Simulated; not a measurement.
Run report: AlAs, single-point calculation

System: AlAs (slab, 4 atoms in the cell).
Method: DFT PBE+D3(BJ), scalar-relativistic, plane waves, PAW, PAW set soft_1, no spin polarisation.

Figures and captions count atoms from 1; the log counts them from 0 in places.

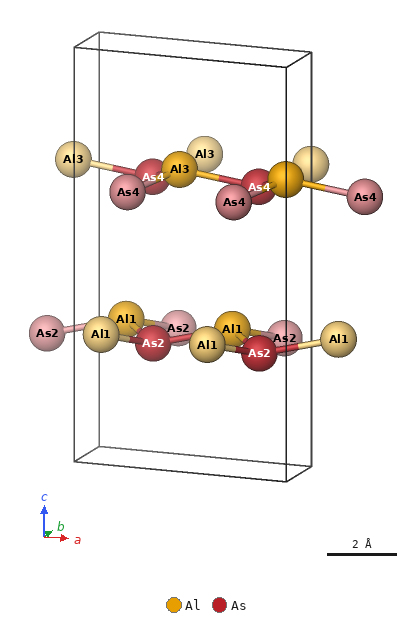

**Figure 1.** The structure (ball-and-stick view of the 2 × 1 repeat of the cell, with the vacuum cut short, seen slightly off an axis; neighbours outside the cell are drawn fainter; atoms are numbered from 1 in the order of the input). Near neighbours in the crystal (not all of them lie inside the picture): Al has 3 As at 2.38 Å; As has 3 Al at 2.38 Å.

Input
```yaml
crystal:
  lattice:
    - [4.0381638297, 0.0, 0.0]
    - [-2.0190819148, 3.4971524611, 0.0]
    - [0.0, 0.0, 18.4172773816]
  atoms:
    - { symbol: Al, position: [0.3333333333, 0.6666666667, 0.2692384215] }
    - { symbol: As, position: [0.6666666667, 0.3333333333, 0.244335789] }
    - { symbol: Al, position: [0.8888888889, 0.4444444444, 0.5205588852] }
    - { symbol: As, position: [0.5555555556, 0.7777777778, 0.4956562526] }
basis:
  ecutwfc: 420
kpoints:
  mp_grid: { grid: [9, 9, 1] }
hamiltonian:
  xc: pbe
  pseudopotentials: { kind: paw, paw: { folder: soft_1 } }
  dispersion: d3bj
scf:
  occupations: { method: gaussian, width: 0.05 }
output:
  forces: true
  eigenvalues: true
  write_density: true
  write_potential: true
  elf: true
  volumetric_format: npy
efield:
  axis: 3
  dipole_correction: true
  ramp_width: 0.04
```

Run on 1 thread of Intel Xeon (Granite Rapids), 32 GiB of memory available, shared host.

Launched with:
```bash
dft run input.yaml --threads 1 --pin off --max-ram 3072MiB --backend cpu --events-out ev --progress --plain --runs-dir out
```

Output
```
Engine: dft, x86_64-unknown-linux-gnu
Pseudopotentials: kind: paw
Pseudopotential: Al, paw, valence charge 3, recommended cutoff 420 eV (normal), [file]
Pseudopotential: As, paw, valence charge 15, recommended cutoff 420 eV (normal), [file]
Functional definition: PBE
  parameter kappa = 0.804
  parameter beta = 0.06672455060314922
  exchange = pbe_x(kappa = kappa, mu = beta*pi^2/3)
  correlation = pbe_c(beta = beta)
Crystal: 4 atoms, lattice volume = 260.090 Å³
Basis set: ecut = 420 eV, 5125 PW (Γ), exchange–correlation on 54×54×250 points (8 copies of the dense FFT grid, shifted against one another)
Bands: 22, of which v1, the nominal top of the filled ones, is band 18 counted from 1 (17 counted from 0)
Symmetry: 2 space group operations
Space group: Cm (ITA 8), of the structure as read, at distance tolerance 6.4e-5 Å
k-points: 25 of 81 (time reversal used)
Non-local potential: Al, projectors of the file, l = 0: 2, l = 1: 2, l = 2: 1
Non-local potential: As, projectors of the file, l = 0: 2, l = 1: 2, l = 2: 3, l = 3: 1
PAW form: soft (Blöchl's): semilocal exchange-correlation on the pseudo side does not see the compensation charge
PAW one-centre angular grid: Al, 110 points (default); XC on 64 Gauss nodes
PAW one-centre angular grid: As, 590 points (default); XC on 64 Gauss nodes
Initial density: superposition of atomic densities (neutral atoms: chi_scale 0, normalization atom)
Initial wavefunctions: pseudopotential atomic-orbital guess
Functional: x = pbe(κ = 0.804, μ = 0.2195149727645171), c = pbe(β = 0.06672455060314922)
SCF iter   1: F=—  HF=-10788.839412 eV  |F-HF|=—  |Δ(HF+E_count)|=         —  Δρ=2.54e-2  dr2=3.28e0  ethr=3.10e-3  p=0.000 e·Å  D=1.09e-7 V/Å  ΔV_dip=-0.00 eV  dr2_dipole=2.35e-1  V_vac-E_F(+/−)=5.91/5.91 eV  ⟨swp⟩=7.7  Hψ=2927  notcnv=0
efield: sawtooth ramp at fractional position 0.8624 (placed from the atoms, in the widest stretch of the axis that holds none; the zero of the levels goes with the place), width 0.0400; the density the first Hamiltonian is built on has a dipole p = 0.000 e·Å; the dipole correction subtracts the counter field D = 1.09e-7 V/Å, which shifts the + side's vacuum level by -0.00 eV against the − side's; the planar-averaged density in the ramp window peaks in size at 1.1e-7 e/Å³
preconditioner: auto → Resta (q_TF=auto, 1.962 Å⁻¹)  ε∞=2.3  [insulator: Δε(μ)=1.868 eV  Ē_g=7.959 eV  σ=0.050 eV  W_gap=1.00  n_scr=40 (ndim 8)  ℏωp=9.2 eV  f_vac=0.494  D(μ)=0.00/eV (n_scr^D=0)  ε∞_Penn≈2.3  vacuum switching on, ρ_ref=4.6e-3 e/Å³]
SCF iter   2: F=—  HF=-10788.051368 eV  |F-HF|=—  |Δ(HF+E_count)|=   7.88e-1  Δρ=1.17e-2  dr2=4.70e-1  ethr=3.10e-3  p=0.189 e·Å  D=1.31e-1 V/Å  ΔV_dip=-2.42 eV  dr2_dipole=3.08e-2  V_vac-E_F(+/−)=3.77/6.19 eV  ⟨swp⟩=3.2  Hψ=1130  notcnv=0
SCF iter   3: F=—  HF=-10787.948240 eV  |F-HF|=—  |Δ(HF+E_count)|=   1.03e-1  Δρ=5.28e-3  dr2=1.11e-1  ethr=1.31e-3  p=0.104 e·Å  D=7.21e-2 V/Å  ΔV_dip=-1.33 eV  dr2_dipole=1.22e-2  V_vac-E_F(+/−)=4.00/5.33 eV  ⟨swp⟩=3.1  Hψ=1039  notcnv=0
SCF iter   4: F=—  HF=-10787.932135 eV  |F-HF|=—  |Δ(HF+E_count)|=   1.61e-2  Δρ=1.01e-3  dr2=3.86e-3  ethr=3.08e-4  p=0.144 e·Å  D=9.99e-2 V/Å  ΔV_dip=-1.84 eV  dr2_dipole=6.48e-4  V_vac-E_F(+/−)=3.45/5.29 eV  ⟨swp⟩=3.7  Hψ=903  notcnv=0
SCF iter   5: F=—  HF=-10787.933764 eV  |F-HF|=—  |Δ(HF+E_count)|=   1.63e-3  Δρ=3.45e-4  dr2=5.82e-4  ethr=1.07e-5  p=0.134 e·Å  D=9.31e-2 V/Å  ΔV_dip=-1.72 eV  dr2_dipole=5.63e-5  V_vac-E_F(+/−)=3.46/5.17 eV  ⟨swp⟩=2.0  Hψ=1196  notcnv=0
SCF iter   6: F=—  HF=-10787.933834 eV  |F-HF|=—  |Δ(HF+E_count)|=   7.03e-5  Δρ=1.50e-4  dr2=8.82e-5  ethr=1.62e-6  p=0.136 e·Å  D=9.48e-2 V/Å  ΔV_dip=-1.75 eV  dr2_dipole=1.18e-6  V_vac-E_F(+/−)=3.44/5.19 eV  ⟨swp⟩=2.0  Hψ=1000  notcnv=0
SCF iter   7: F=—  HF=-10787.933852 eV  |F-HF|=—  |Δ(HF+E_count)|=   1.82e-5  Δρ=4.50e-5  dr2=2.89e-5  ethr=2.45e-7  p=0.137 e·Å  D=9.54e-2 V/Å  ΔV_dip=-1.76 eV  dr2_dipole=8.73e-7  V_vac-E_F(+/−)=3.42/5.18 eV  ⟨swp⟩=2.0  Hψ=746  notcnv=0
SCF iter   8: F=—  HF=-10787.933850 eV  |F-HF|=—  |Δ(HF+E_count)|=   2.05e-6  Δρ=1.65e-5  dr2=1.02e-6  ethr=8.03e-8  p=0.137 e·Å  D=9.53e-2 V/Å  ΔV_dip=-1.75 eV  dr2_dipole=8.76e-8  V_vac-E_F(+/−)=3.42/5.18 eV  ⟨swp⟩=3.0  Hψ=875  notcnv=0
SCF iter   9: F=-10787.933851 eV  HF=-10787.933851 eV  |F-HF|=9.20e-8  |Δ(HF+E_count)|=   9.23e-7  Δρ=3.68e-6  dr2=7.07e-8  ethr=2.78e-10  p=0.137 e·Å  D=9.52e-2 V/Å  ΔV_dip=-1.75 eV  dr2_dipole=1.16e-8  V_vac-E_F(+/−)=3.42/5.17 eV  ⟨swp⟩=10.2  Hψ=4461  notcnv=0
SCF 1 converged in 9 iterations: F = -10787.933851 eV  dr2 = 7.07e-8
  greatest PAW one-centre occupation: 0.999 electrons in one spin orbital (limit 2), on the As atom at site 3 (counted from 0), in its partial waves of l = 2
```

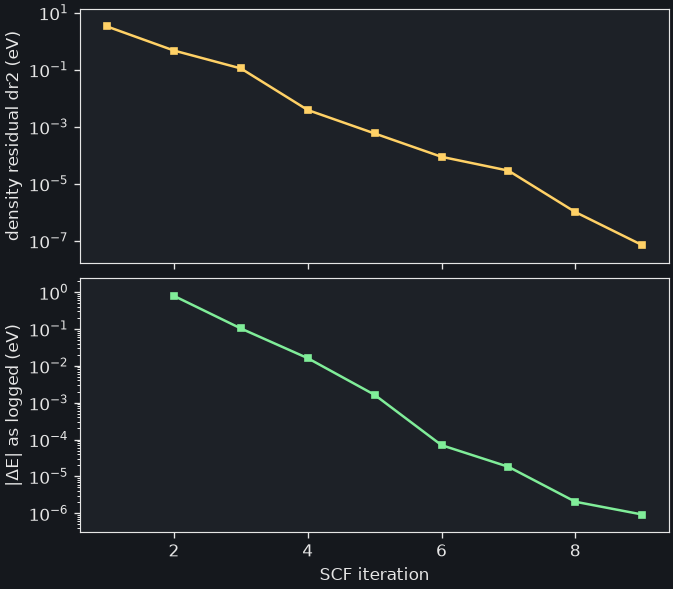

**Figure 2.** Convergence of the self-consistent field: density residual dr2 and size of the energy change against the SCF iteration. The residual falls at every step.

```
WARN: The output density's exchange-correlation potential varies sharply where the density is thin. Do not read a vacuum level from v_tot or v_xc, or from such a field of the output density. On a cell that repeats whose density bears no net charge and no dipole along the vacuum's axis use v_es (v_loc + v_h of the components); under efield.dipole_correction with no amplitude use v_es + v_field, which holds any external_charges[].barrier, or the levels of the report's work_function block, which leave it out; under a non-zero efield.amplitude the vacuum is tilted and has no level; on a cell that repeats and bears such a dipole with no correction it is tilted too, and efield.dipole_correction with no amplitude gives each side of its ramp a level where efield: is served; in a cell that repeats whose density bears a net charge (total_charge, or a fill off its count) it is curved and has none; of a slab under crystal.periodic whose density bears no net charge use v_es, which has a level on each side, short of where the two are joined; of another it falls or rises all the way out and has none; of a slab beside external_charges read slab_vacuum_level instead, which it has where they leave it neutral. The grid or the basis barely resolves most such structure, and the values can differ between equally converged runs; as a rule a tighter scf.convergence.dr2_threshold does not remove it. Where the density itself ripples (under the LDA too) a higher basis.ecutwfc lessens it. The files hold the spikes' plane waves up to the density's cutoff. Files: v_tot_of_output_density and the like, and their columns of v_z.tsv (output.write_potential); v_xc_of_output_density and the like, and their columns of v_comp_z.tsv (output.write_potential_components). Measured: with its Gaussian average of σ = 0.25 Å subtracted twice, the exchange-correlation potential is over 0.1 eV at 2 of the grid points where the equally averaged density (valence and model cores) is under 1e-3 e/Å³, and 0.107 eV at the most among them, at an averaged density of 3.9e-8 e/Å³. See output.write_potential in the manual, Limitations
SCF converged after 9 iterations
Free energy (F): -10787.933851 eV
Harris-Foulkes:  -10787.933851 eV  (|F-HF|=9.20e-8)
Internal energy: -10787.933851 eV  (E = F + TS)
E sigma→0 (E₀):  -10787.933851 eV
Fermi energy:    -0.391277 eV
Dipole field:    D = 0.095318 V/Å  (p = 0.137006 e·Å, saw-weighted, corrected)
Work function:   Φ+ = 3.4200 eV   Φ− = 5.1755 eV
Levels:          The Fermi level and band energies are counted from a zero that moves with the ramp; work functions are not
--- Per-component energies (eV) ---
  E_band       = -797.296534
  E_kinetic    = 236.879177
  E_local      = -13333.616779  (includes V_loc(G=0)·N_el)
  E_nonlocal   = -766.035661
  E_hartree    = 6749.291106
  E_xc         = -213.490004
  E_vxc        = -202.024810  (∫ρ·V_xc dr)
  E_paw        = -4965.753607  (= ΣΔE_a)
  E_vpaw       = -231.613768  (= ΣTr[D̂ρ^β])
  E_aug_tail   = -0.000016  (compensation charges beyond the density's cutoff)
  E_efield     = 0.006530  (sawtooth field / dipole correction)
  E_vefield    = 0.537659  (∫n·V_field dr)
  E_ewald      = 1505.451932
  E_disp       = -0.666528  (pairwise vdW)
  E_smearing   = -0.000000  (= −TS)
  E_closure    = 0.000000  (closes the sum)
  Σ components = -10787.933851   (vs F -10787.933851, Δ=0.00e0)
--- Forces (eV/Å), atoms counted from 1 ---
  atom   1  Al     0.01371823     0.00792022     0.11604326
  atom   2  As     0.00372357     0.00214981     0.03641391
  atom   3  Al    -0.00606679    -0.00350267    -0.06503558
  atom   4  As    -0.01137588    -0.00656787    -0.08744853
  max |Σ_I F_I| component: 2.69e-5 eV/Å
--- Band table (eV; the first three rows and the last of 25) ---
  k-point 0: bands = ["-35.9666", "-35.9664", "-35.9327", "-35.9322", "-35.9321", "-35.0318", "-35.0316", "-34.9948", "-34.9944", "-34.9934", "-12.6345", "-11.7024", "-3.9473", "-2.7926", "-2.2882", "-2.2837", "-1.3580", "-1.3556", "0.0679", "1.0273", "1.9982", "3.0281"]
  k-point 1: bands = ["-35.9666", "-35.9663", "-35.9327", "-35.9321", "-35.9321", "-35.0317", "-35.0315", "-34.9948", "-34.9945", "-34.9933", "-12.5358", "-11.6037", "-3.9055", "-3.1897", "-2.7110", "-2.4580", "-2.1490", "-1.5287", "0.6933", "1.7069", "2.1990", "2.9468"]
  k-point 2: bands = ["-35.9666", "-35.9659", "-35.9327", "-35.9322", "-35.9319", "-35.0317", "-35.0312", "-34.9948", "-34.9946", "-34.9931", "-12.2592", "-11.3268", "-4.7804", "-3.8905", "-3.2808", "-2.8231", "-2.1862", "-1.8942", "1.0238", "1.8543", "2.1519", "3.2197"]
  k-point 24: bands = ["-35.9665", "-35.9654", "-35.9330", "-35.9322", "-35.9314", "-35.0318", "-35.0304", "-34.9951", "-34.9945", "-34.9926", "-11.4817", "-10.5489", "-6.8113", "-5.8820", "-3.8689", "-2.9455", "-2.1273", "-1.0540", "0.2728", "1.4044", "1.5225", "2.3742"]
```

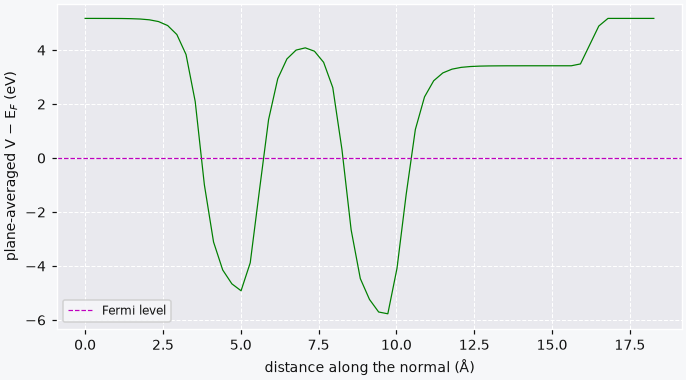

**Figure 3.** Plane average of the electrostatic potential energy of an electron across the cell, from the Fermi level. The vacuum level lies 3.42 eV above the Fermi level on the upper side and 5.18 eV on the lower.

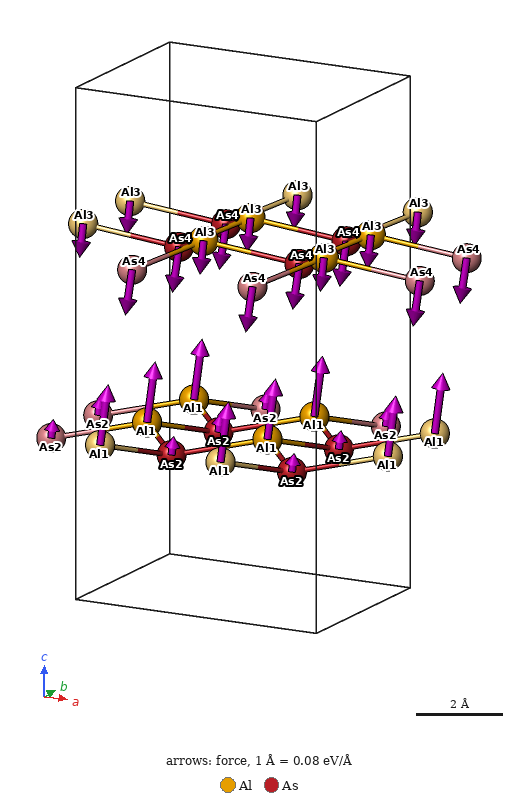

**Figure 4.** Forces on the atoms as pink arrows (ball-and-stick view of the 2 × 2 repeat of the cell, with the vacuum cut short, seen slightly off an axis; neighbours outside the cell are drawn fainter; atoms are numbered from 1 in the order of the input). The largest act on Al1 (0.12 eV/Å); As4 (0.09 eV/Å); Al3 (0.07 eV/Å); As2 (0.04 eV/Å). The geometry is not a stationary point of this energy.

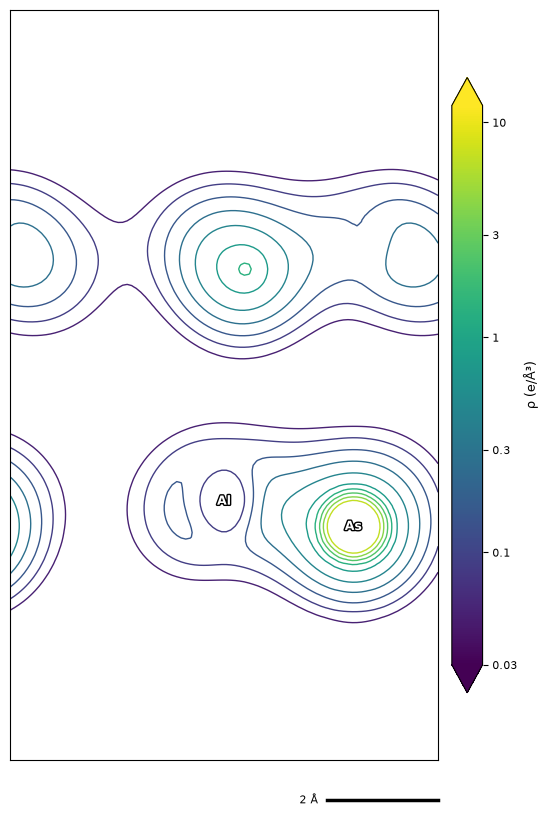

**Figure 5.** Valence pseudo-density on the (110) plane of the calculation cell, a cut from vacuum to vacuum. Al–As (2.38 Å): ρ is about 0.52 e/Å³ halfway. The density dies away to nearly zero in the vacuum. In a PAW calculation such maps are meaningful between the atoms, not at the nuclei.

Results in brief

```json
{"quantity": "outcome", "value": "converged"}
{"quantity": "electrons treated", "value": "36"}
{"quantity": "free energy", "value": "−10787.9339 eV"}
{"quantity": "work function, top face", "value": "3.42 eV"}
{"quantity": "work function, bottom face", "value": "5.18 eV"}
{"quantity": "Fermi energy", "value": "−0.391 eV"}
{"quantity": "gap on the k-point mesh", "value": "0.92 eV"}
{"quantity": "work function (upper face)", "value": "3.42 eV"}
{"quantity": "largest force (length of the vector)", "value": "0.117 eV/Å"}
{"quantity": "wall time", "value": "9.7 s"}
{"quantity": "peak memory", "value": "0.5 GiB"}
```

Remarks

The program warns: the exchange-correlation potential is rough where the density is thin.
